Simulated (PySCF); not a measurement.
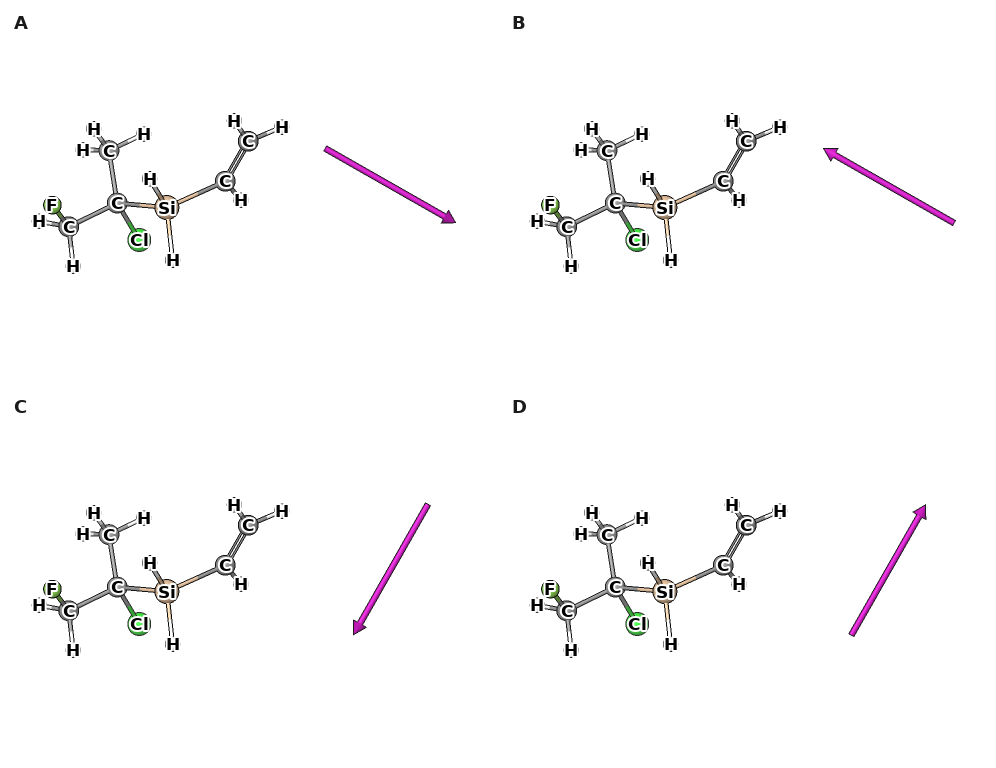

The same molecule four times, each with an arrow. Computed geometry: GFN2-xTB optimisation. No frequency run is at hand to confirm it as a minimum. Method: PBE0/pcSseg-1, gas phase (PySCF 2.14.0).

> Which arrow points along the dipole moment, from the negative to the positive end?

D. The dipole moment is 1.09 D.

The geometry is semi-empirical. Around Si such bond lengths and angles can be off by a tenth of an ångström or more and by several degrees, and values that hang on the shape move with them.

Time and hardware: the PBE0/pcSseg-1 NMR shielding run behind this (18 atoms in its input) needed 33 s of wall time on one thread of Arm Neoverse V1, with a peak memory of 0.92 GiB. The host was shared, so the time is rough.
